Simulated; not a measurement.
## Molecular dynamics of SiH$_{4}$ClO$_{2}$F (part 1 of 4)

SiH$_{4}$ClO$_{2}$F, computed with RKS B3LYP-D4/def2-SVP.

It belongs to a series of runs on one base structure; here: dynamics from the highest image of the converged band. Figures and captions count atoms from 1; the log counts them from 0 in places.

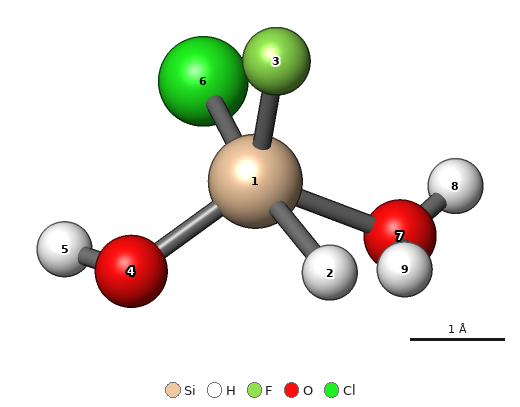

The input geometry (ball-and-stick view, seen at a tilt; atoms are numbered from 1 in the order of the input). Bond lengths as drawn: Cl–Si 2.13 Å, F–Si 1.62 Å, H–O 0.97 to 1.15 Å, H–Si 1.68 Å and O–Si 1.65 to 1.82 Å.

## The input
```yaml
crystal:
  periodic: [false, false, false]
  atoms:
    - { symbol: Si, position_ang: [0.007502, -0.242026, -0.071572] }
    - { symbol: H, position_ang: [0.698703, 0.345219, 1.344623] }
    - { symbol: F, position_ang: [1.436817, -0.102505, -0.824471] }
    - { symbol: O, position_ang: [-1.055274, 1.015491, -0.027582] }
    - { symbol: H, position_ang: [-1.728328, 0.962878, -0.721581] }
    - { symbol: Cl, position_ang: [-0.957756, -1.466363, -1.527285] }
    - { symbol: O, position_ang: [-0.00653, -1.580207, 1.161798] }
    - { symbol: H, position_ang: [0.183363, -2.518845, 0.982571] }
    - { symbol: H, position_ang: [0.592704, -0.72724, 1.650601] }
basis:
  gaussian: { orbitals: def2-SVP }
hamiltonian:
  xc: b3lyp
  dispersion: d4
md:
  timestep: 0.5
  n_steps: 150
  ensemble: nve
  temperature: 300.0
  initial_velocities: maxwell_boltzmann
  seed: 10383
```

Command:
```bash
dft run input.yaml --threads 2 --pin off --max-ram 3072MiB --backend cpu --events-out ev --progress --plain --runs-dir out
```

## What the program printed
```
Engine: dft, x86_64-unknown-linux-gnu
Functional definition: B3LYP
  parameter a0 = 0.2
  parameter ax = 0.72
  parameter ac = 0.81
  exchange = (1 - a0 - ax)*slater_x + ax*b88_x + a0*exact_x
  correlation = (1 - ac)*vwn_rpa_c + ac*lyp_c
984 factors; integrals over basis functions are off by at most 3.1e-4 eV
mean field evaluation 1: about -27260.3341 eV, gradient 6.9e1 eV
mean field evaluation 2: about -27247.0651 eV, gradient 1.1e2 eV
mean field evaluation 4: about -27268.1551 eV, gradient 3.6e0 eV
mean field evaluation 8: about -27268.1830 eV, gradient 6.8e-2 eV
mean field -27268.18303374 eV, -1002.0872434516 hartree, gradient 2.8e-5 eV, S^2 0.000000; 0 other end points of the search recorded, 0 dependent functions left out
the calculation of the forces begins
reference -27268.18325264 eV, -1002.0872514959 hartree; 30, 30 occupied and 68, 68 virtual orbitals, 984 factors
md step     0: t =     0.00 fs  T =   300.0 K  F+E_penalty+E_count = -27268.50367223 eV  E_kin = 0.271446 eV  conserved = -27268.23222623 eV  (25 SCF iters)
these checks for a lower state are left out or cut short: starts, cluster_reference, orbital_swaps, neighbouring_geometries, increment
984 factors; integrals over basis functions are off by at most 3.1e-4 eV
mean field evaluation 16: about -27268.1713 eV, gradient 8.8e-1 eV
mean field -27268.18062990 eV, -1002.0871551121 hartree, gradient 4.7e-5 eV, S^2 0.000000; 0 other end points of the search recorded, 0 dependent functions left out
the calculation of the forces begins
reference -27268.18084887 eV, -1002.0871631593 hartree; 30, 30 occupied and 68, 68 virtual orbitals, 984 factors
md step     1: t =     0.50 fs  T =   297.7 K  F+E_penalty+E_count = -27268.50157357 eV  E_kin = 0.269372 eV  conserved = -27268.23220158 eV  (27 SCF iters, 3 dispersion substeps)
[... from here on the SCF iterations and repeated set-up lines of each step are left out, up to the last step ...]
md step     2: t =     1.00 fs  T =   291.1 K  F+E_penalty+E_count = -27268.49557600 eV  E_kin = 0.263424 eV  conserved = -27268.23215158 eV  (27 SCF iters, 3 dispersion substeps)
md step     3: t =     1.50 fs  T =   281.1 K  F+E_penalty+E_count = -27268.48644776 eV  E_kin = 0.254366 eV  conserved = -27268.23208218 eV  (27 SCF iters, 3 dispersion substeps)
md step     4: t =     2.00 fs  T =   268.9 K  F+E_penalty+E_count = -27268.47526692 eV  E_kin = 0.243266 eV  conserved = -27268.23200098 eV  (27 SCF iters, 3 dispersion substeps)
md step     5: t =     2.50 fs  T =   255.7 K  F+E_penalty+E_count = -27268.46329956 eV  E_kin = 0.231384 eV  conserved = -27268.23191590 eV  (27 SCF iters, 3 dispersion substeps)
md step     6: t =     3.00 fs  T =   243.2 K  F+E_penalty+E_count = -27268.45187599 eV  E_kin = 0.220043 eV  conserved = -27268.23183308 eV  (27 SCF iters, 3 dispersion substeps)
md step     7: t =     3.50 fs  T =   232.7 K  F+E_penalty+E_count = -27268.44229040 eV  E_kin = 0.210534 eV  conserved = -27268.23175635 eV  (26 SCF iters, 3 dispersion substeps)
md step     8: t =     4.00 fs  T =   225.5 K  F+E_penalty+E_count = -27268.43573854 eV  E_kin = 0.204052 eV  conserved = -27268.23168698 eV  (27 SCF iters, 3 dispersion substeps)
md step     9: t =     4.50 fs  T =   222.9 K  F+E_penalty+E_count = -27268.43329876 eV  E_kin = 0.201675 eV  conserved = -27268.23162409 eV  (27 SCF iters, 3 dispersion substeps)
md step    10: t =     5.00 fs  T =   225.9 K  F+E_penalty+E_count = -27268.43594818 eV  E_kin = 0.204382 eV  conserved = -27268.23156609 eV  (27 SCF iters, 3 dispersion substeps)
md step    11: t =     5.50 fs  T =   235.5 K  F+E_penalty+E_count = -27268.44458999 eV  E_kin = 0.213077 eV  conserved = -27268.23151302 eV  (27 SCF iters, 3 dispersion substeps)
md step    12: t =     6.00 fs  T =   252.6 K  F+E_penalty+E_count = -27268.46005086 eV  E_kin = 0.228581 eV  conserved = -27268.23146993 eV  (26 SCF iters, 3 dispersion substeps)
md step    13: t =     6.50 fs  T =   278.0 K  F+E_penalty+E_count = -27268.48298203 eV  E_kin = 0.251529 eV  conserved = -27268.23145273 eV  (26 SCF iters, 3 dispersion substeps)
md step    14: t =     7.00 fs  T =   311.7 K  F+E_penalty+E_count = -27268.51355307 eV  E_kin = 0.282059 eV  conserved = -27268.23149456 eV  (26 SCF iters, 3 dispersion substeps)
md step    15: t =     7.50 fs  T =   352.8 K  F+E_penalty+E_count = -27268.55085153 eV  E_kin = 0.319208 eV  conserved = -27268.23164365 eV  (26 SCF iters, 3 dispersion substeps)
md step    16: t =     8.00 fs  T =   398.5 K  F+E_penalty+E_count = -27268.59252734 eV  E_kin = 0.360606 eV  conserved = -27268.23192136 eV  (26 SCF iters, 3 dispersion substeps)
md step    17: t =     8.50 fs  T =   446.4 K  F+E_penalty+E_count = -27268.63631727 eV  E_kin = 0.403943 eV  conserved = -27268.23237474 eV  (26 SCF iters, 3 dispersion substeps)
md step    18: t =     9.00 fs  T =   492.1 K  F+E_penalty+E_count = -27268.67840602 eV  E_kin = 0.445289 eV  conserved = -27268.23311674 eV  (27 SCF iters, 3 dispersion substeps)
md step    19: t =     9.50 fs  T =   525.6 K  F+E_penalty+E_count = -27268.70944150 eV  E_kin = 0.475598 eV  conserved = -27268.23384395 eV  (26 SCF iters, 3 dispersion substeps)
md step    20: t =    10.00 fs  T =   539.3 K  F+E_penalty+E_count = -27268.72184104 eV  E_kin = 0.487945 eV  conserved = -27268.23389646 eV  (26 SCF iters, 3 dispersion substeps)
md step    21: t =    10.50 fs  T =   538.7 K  F+E_penalty+E_count = -27268.71999773 eV  E_kin = 0.487436 eV  conserved = -27268.23256189 eV  (26 SCF iters, 3 dispersion substeps)
md step    22: t =    11.00 fs  T =   550.3 K  F+E_penalty+E_count = -27268.72824843 eV  E_kin = 0.497922 eV  conserved = -27268.23032687 eV  (26 SCF iters, 3 dispersion substeps)
md step    23: t =    11.50 fs  T =   609.6 K  F+E_penalty+E_count = -27268.78102861 eV  E_kin = 0.551566 eV  conserved = -27268.22946299 eV  (25 SCF iters, 3 dispersion substeps)
md step    24: t =    12.00 fs  T =   728.6 K  F+E_penalty+E_count = -27268.89056228 eV  E_kin = 0.659226 eV  conserved = -27268.23133652 eV  (26 SCF iters, 3 dispersion substeps)
md step    25: t =    12.50 fs  T =   878.5 K  F+E_penalty+E_count = -27269.02904507 eV  E_kin = 0.794902 eV  conserved = -27268.23414263 eV  (27 SCF iters, 3 dispersion substeps)
md step    26: t =    13.00 fs  T =  1014.6 K  F+E_penalty+E_count = -27269.15355554 eV  E_kin = 0.918014 eV  conserved = -27268.23554186 eV  (26 SCF iters, 3 dispersion substeps)
md step    27: t =    13.50 fs  T =  1110.7 K  F+E_penalty+E_count = -27269.24019205 eV  E_kin = 1.005015 eV  conserved = -27268.23517680 eV  (26 SCF iters, 3 dispersion substeps)
md step    28: t =    14.00 fs  T =  1169.8 K  F+E_penalty+E_count = -27269.29242471 eV  E_kin = 1.058498 eV  conserved = -27268.23392694 eV  (27 SCF iters, 3 dispersion substeps)
md step    29: t =    14.50 fs  T =  1212.6 K  F+E_penalty+E_count = -27269.33000392 eV  E_kin = 1.097199 eV  conserved = -27268.23280465 eV  (26 SCF iters, 3 dispersion substeps)
md step    30: t =    15.00 fs  T =  1256.1 K  F+E_penalty+E_count = -27269.36852049 eV  E_kin = 1.136531 eV  conserved = -27268.23198982 eV  (27 SCF iters, 3 dispersion substeps)
md step    31: t =    15.50 fs  T =  1309.7 K  F+E_penalty+E_count = -27269.41639542 eV  E_kin = 1.185008 eV  conserved = -27268.23138746 eV  (26 SCF iters, 3 dispersion substeps)
md step    32: t =    16.00 fs  T =  1382.4 K  F+E_penalty+E_count = -27269.48198531 eV  E_kin = 1.250797 eV  conserved = -27268.23118786 eV  (26 SCF iters, 3 dispersion substeps)
md step    33: t =    16.50 fs  T =  1476.9 K  F+E_penalty+E_count = -27269.56795275 eV  E_kin = 1.336323 eV  conserved = -27268.23162940 eV  (26 SCF iters, 3 dispersion substeps)
md step    34: t =    17.00 fs  T =  1585.0 K  F+E_penalty+E_count = -27269.66664781 eV  E_kin = 1.434132 eV  conserved = -27268.23251553 eV  (26 SCF iters, 3 dispersion substeps)
md step    35: t =    17.50 fs  T =  1697.1 K  F+E_penalty+E_count = -27269.76935182 eV  E_kin = 1.535542 eV  conserved = -27268.23380952 eV  (26 SCF iters, 3 dispersion substeps)
md step    36: t =    18.00 fs  T =  1795.1 K  F+E_penalty+E_count = -27269.86011074 eV  E_kin = 1.624214 eV  conserved = -27268.23589682 eV  (26 SCF iters, 3 dispersion substeps)
md step    37: t =    18.50 fs  T =  1845.2 K  F+E_penalty+E_count = -27269.90678464 eV  E_kin = 1.669537 eV  conserved = -27268.23724809 eV  (25 SCF iters, 3 dispersion substeps)
md step    38: t =    19.00 fs  T =  1831.5 K  F+E_penalty+E_count = -27269.89296270 eV  E_kin = 1.657221 eV  conserved = -27268.23574174 eV  (26 SCF iters, 3 dispersion substeps)
md step    39: t =    19.50 fs  T =  1785.7 K  F+E_penalty+E_count = -27269.84701810 eV  E_kin = 1.615713 eV  conserved = -27268.23130499 eV  (27 SCF iters, 3 dispersion substeps)
md step    40: t =    20.00 fs  T =  1776.0 K  F+E_penalty+E_count = -27269.83569992 eV  E_kin = 1.606947 eV  conserved = -27268.22875325 eV  (26 SCF iters, 3 dispersion substeps)
md step    41: t =    20.50 fs  T =  1838.3 K  F+E_penalty+E_count = -27269.89501745 eV  E_kin = 1.663305 eV  conserved = -27268.23171210 eV  (25 SCF iters, 3 dispersion substeps)
md step    42: t =    21.00 fs  T =  1930.6 K  F+E_penalty+E_count = -27269.98292360 eV  E_kin = 1.746887 eV  conserved = -27268.23603622 eV  (25 SCF iters, 3 dispersion substeps)
md step    43: t =    21.50 fs  T =  1985.6 K  F+E_penalty+E_count = -27270.03384121 eV  E_kin = 1.796600 eV  conserved = -27268.23724077 eV  (26 SCF iters, 3 dispersion substeps)
md step    44: t =    22.00 fs  T =  1976.6 K  F+E_penalty+E_count = -27270.02416622 eV  E_kin = 1.788455 eV  conserved = -27268.23571133 eV  (26 SCF iters, 3 dispersion substeps)
md step    45: t =    22.50 fs  T =  1923.7 K  F+E_penalty+E_count = -27269.97413885 eV  E_kin = 1.740574 eV  conserved = -27268.23356509 eV  (25 SCF iters, 3 dispersion substeps)
md step    46: t =    23.00 fs  T =  1862.2 K  F+E_penalty+E_count = -27269.91721560 eV  E_kin = 1.684999 eV  conserved = -27268.23221699 eV  (25 SCF iters, 3 dispersion substeps)
md step    47: t =    23.50 fs  T =  1811.6 K  F+E_penalty+E_count = -27269.87028339 eV  E_kin = 1.639169 eV  conserved = -27268.23111435 eV  (25 SCF iters, 3 dispersion substeps)
md step    48: t =    24.00 fs  T =  1787.0 K  F+E_penalty+E_count = -27269.84750152 eV  E_kin = 1.616910 eV  conserved = -27268.23059184 eV  (25 SCF iters, 3 dispersion substeps)
md step    49: t =    24.50 fs  T =  1798.8 K  F+E_penalty+E_count = -27269.85849798 eV  E_kin = 1.627589 eV  conserved = -27268.23090849 eV  (25 SCF iters, 3 dispersion substeps)
md step    50: t =    25.00 fs  T =  1840.9 K  F+E_penalty+E_count = -27269.89750005 eV  E_kin = 1.665638 eV  conserved = -27268.23186172 eV  (25 SCF iters, 3 dispersion substeps)
md step    51: t =    25.50 fs  T =  1900.1 K  F+E_penalty+E_count = -27269.95231088 eV  E_kin = 1.719208 eV  conserved = -27268.23310284 eV  (25 SCF iters, 3 dispersion substeps)
md step    52: t =    26.00 fs  T =  1958.8 K  F+E_penalty+E_count = -27270.00749874 eV  E_kin = 1.772322 eV  conserved = -27268.23517718 eV  (31 SCF iters, 3 dispersion substeps)
md step    53: t =    26.50 fs  T =  1982.8 K  F+E_penalty+E_count = -27270.03082116 eV  E_kin = 1.794075 eV  conserved = -27268.23674592 eV  (30 SCF iters, 3 dispersion substeps)
md step    54: t =    27.00 fs  T =  1951.4 K  F+E_penalty+E_count = -27270.00133843 eV  E_kin = 1.765676 eV  conserved = -27268.23566226 eV  (30 SCF iters, 3 dispersion substeps)
md step    55: t =    27.50 fs  T =  1889.5 K  F+E_penalty+E_count = -27269.94095576 eV  E_kin = 1.709634 eV  conserved = -27268.23132182 eV  (30 SCF iters, 3 dispersion substeps)
md step    56: t =    28.00 fs  T =  1865.1 K  F+E_penalty+E_count = -27269.91565320 eV  E_kin = 1.687578 eV  conserved = -27268.22807502 eV  (30 SCF iters, 3 dispersion substeps)
md step    57: t =    28.50 fs  T =  1924.1 K  F+E_penalty+E_count = -27269.97138843 eV  E_kin = 1.740923 eV  conserved = -27268.23046544 eV  (30 SCF iters, 3 dispersion substeps)
md step    58: t =    29.00 fs  T =  2032.7 K  F+E_penalty+E_count = -27270.07438061 eV  E_kin = 1.839251 eV  conserved = -27268.23512994 eV  (30 SCF iters, 3 dispersion substeps)
md step    59: t =    29.50 fs  T =  2119.8 K  F+E_penalty+E_count = -27270.15497459 eV  E_kin = 1.918029 eV  conserved = -27268.23694573 eV  (27 SCF iters, 3 dispersion substeps)
md step    60: t =    30.00 fs  T =  2149.3 K  F+E_penalty+E_count = -27270.18050630 eV  E_kin = 1.944760 eV  conserved = -27268.23574617 eV  (30 SCF iters, 3 dispersion substeps)
md step    61: t =    30.50 fs  T =  2134.4 K  F+E_penalty+E_count = -27270.16490615 eV  E_kin = 1.931275 eV  conserved = -27268.23363153 eV  (30 SCF iters, 3 dispersion substeps)
md step    62: t =    31.00 fs  T =  2108.5 K  F+E_penalty+E_count = -27270.13992136 eV  E_kin = 1.907778 eV  conserved = -27268.23214374 eV  (30 SCF iters, 3 dispersion substeps)
md step    63: t =    31.50 fs  T =  2094.3 K  F+E_penalty+E_count = -27270.12604968 eV  E_kin = 1.894925 eV  conserved = -27268.23112432 eV  (30 SCF iters, 3 dispersion substeps)
md step    64: t =    32.00 fs  T =  2106.8 K  F+E_penalty+E_count = -27270.13695696 eV  E_kin = 1.906237 eV  conserved = -27268.23071981 eV  (30 SCF iters, 3 dispersion substeps)
md step    65: t =    32.50 fs  T =  2153.8 K  F+E_penalty+E_count = -27270.17990269 eV  E_kin = 1.948781 eV  conserved = -27268.23112140 eV  (30 SCF iters, 3 dispersion substeps)
md step    66: t =    33.00 fs  T =  2228.0 K  F+E_penalty+E_count = -27270.24811920 eV  E_kin = 2.015929 eV  conserved = -27268.23218998 eV  (29 SCF iters, 3 dispersion substeps)
md step    67: t =    33.50 fs  T =  2313.3 K  F+E_penalty+E_count = -27270.32685202 eV  E_kin = 2.093087 eV  conserved = -27268.23376519 eV  (29 SCF iters, 3 dispersion substeps)
md step    68: t =    34.00 fs  T =  2384.9 K  F+E_penalty+E_count = -27270.39389488 eV  E_kin = 2.157918 eV  conserved = -27268.23597649 eV  (29 SCF iters, 3 dispersion substeps)
md step    69: t =    34.50 fs  T =  2407.4 K  F+E_penalty+E_count = -27270.41567785 eV  E_kin = 2.178281 eV  conserved = -27268.23739713 eV  (30 SCF iters, 3 dispersion substeps)
md step    70: t =    35.00 fs  T =  2363.8 K  F+E_penalty+E_count = -27270.37469704 eV  E_kin = 2.138818 eV  conserved = -27268.23587883 eV  (23 SCF iters, 3 dispersion substeps)
md step    71: t =    35.50 fs  T =  2285.6 K  F+E_penalty+E_count = -27270.29934790 eV  E_kin = 2.068085 eV  conserved = -27268.23126312 eV  (23 SCF iters, 3 dispersion substeps)
md step    72: t =    36.00 fs  T =  2244.0 K  F+E_penalty+E_count = -27270.25892137 eV  E_kin = 2.030444 eV  conserved = -27268.22847692 eV  (23 SCF iters, 3 dispersion substeps)
md step    73: t =    36.50 fs  T =  2278.1 K  F+E_penalty+E_count = -27270.29273689 eV  E_kin = 2.061301 eV  conserved = -27268.23143625 eV  (23 SCF iters, 3 dispersion substeps)
md step    74: t =    37.00 fs  T =  2346.4 K  F+E_penalty+E_count = -27270.35899616 eV  E_kin = 2.123062 eV  conserved = -27268.23593457 eV  (23 SCF iters, 3 dispersion substeps)
md step    75: t =    37.50 fs  T =  2379.0 K  F+E_penalty+E_count = -27270.38982269 eV  E_kin = 2.152580 eV  conserved = -27268.23724222 eV  (23 SCF iters, 3 dispersion substeps)
md step    76: t =    38.00 fs  T =  2347.5 K  F+E_penalty+E_count = -27270.35980713 eV  E_kin = 2.124099 eV  conserved = -27268.23570860 eV  (30 SCF iters, 3 dispersion substeps)
md step    77: t =    38.50 fs  T =  2270.6 K  F+E_penalty+E_count = -27270.28794121 eV  E_kin = 2.054477 eV  conserved = -27268.23346424 eV  (30 SCF iters, 3 dispersion substeps)
md step    78: t =    39.00 fs  T =  2183.5 K  F+E_penalty+E_count = -27270.20749007 eV  E_kin = 1.975671 eV  conserved = -27268.23181879 eV  (30 SCF iters, 3 dispersion substeps)
md step    79: t =    39.50 fs  T =  2112.5 K  F+E_penalty+E_count = -27270.14223923 eV  E_kin = 1.911468 eV  conserved = -27268.23077083 eV  (27 SCF iters, 3 dispersion substeps)
md step    80: t =    40.00 fs  T =  2074.8 K  F+E_penalty+E_count = -27270.10780396 eV  E_kin = 1.877346 eV  conserved = -27268.23045818 eV  (30 SCF iters, 3 dispersion substeps)
md step    81: t =    40.50 fs  T =  2076.2 K  F+E_penalty+E_count = -27270.10954928 eV  E_kin = 1.878606 eV  conserved = -27268.23094285 eV  (30 SCF iters, 3 dispersion substeps)
md step    82: t =    41.00 fs  T =  2108.1 K  F+E_penalty+E_count = -27270.13959938 eV  E_kin = 1.907489 eV  conserved = -27268.23211037 eV  (30 SCF iters, 3 dispersion substeps)
md step    83: t =    41.50 fs  T =  2151.9 K  F+E_penalty+E_count = -27270.18109750 eV  E_kin = 1.947123 eV  conserved = -27268.23397449 eV  (29 SCF iters, 3 dispersion substeps)
md step    84: t =    42.00 fs  T =  2177.3 K  F+E_penalty+E_count = -27270.20623681 eV  E_kin = 1.970095 eV  conserved = -27268.23614226 eV  (29 SCF iters, 3 dispersion substeps)
md step    85: t =    42.50 fs  T =  2151.7 K  F+E_penalty+E_count = -27270.18375534 eV  E_kin = 1.946859 eV  conserved = -27268.23689605 eV  (30 SCF iters, 3 dispersion substeps)
md step    86: t =    43.00 fs  T =  2070.5 K  F+E_penalty+E_count = -27270.10768310 eV  E_kin = 1.873429 eV  conserved = -27268.23425449 eV  (30 SCF iters, 3 dispersion substeps)
md step    87: t =    43.50 fs  T =  1981.3 K  F+E_penalty+E_count = -27270.02221785 eV  E_kin = 1.792733 eV  conserved = -27268.22948532 eV  (30 SCF iters, 3 dispersion substeps)
```

Run time: the B3LYP-D4/def2-SVP dynamics run behind this (9 atoms in its input) took 6.5 min on 2 threads of AMD EPYC 7R43 (Zen 3), with a peak memory of 0.22 GiB. The host was shared with other jobs. The program was a development build.
